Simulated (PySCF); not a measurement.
```xyz
12
charge 0, multiplicity 1
Si   -1.6452    0.2462    0.0768
F    -1.9189   -1.2017    0.7432
H    -1.2332    0.2452   -1.3515
H    -0.9304    1.2363    0.9243
H    -3.0525    0.7600    0.0406
H     0.7366   -0.9377    1.1621
N     0.5639   -0.6983    0.1930
C     1.5797    0.2045   -0.3241
H     0.5400   -1.5677   -0.3263
H     1.5556    1.1339    0.2482
H     1.3417    0.4510   -1.3603
H     2.5961   -0.2001   -0.2876
```

Work out the structure from the coordinates.

Formula CH8FNSi. Judged by distances it falls into 2 fragments: FH3Si, CH5N. The point group is Cs. Coordination: 1 Si tetrahedral; 1 N trigonal pyramidal; 1 C tetrahedral.

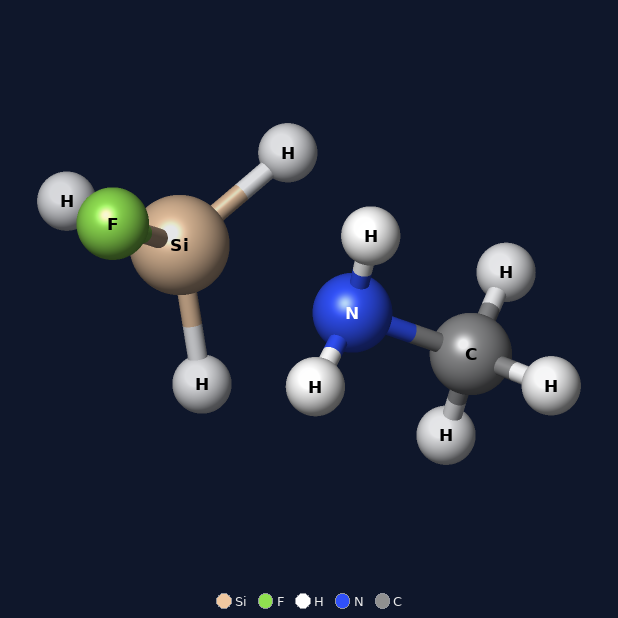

Source: calculation with PySCF.

A run of the CCSD(T)/def2-TZVPP calculation behind this (12 atoms in its input) took 19 min (wall time) on 4 threads of Arm Neoverse V1. The host was shared, so the time is rough.
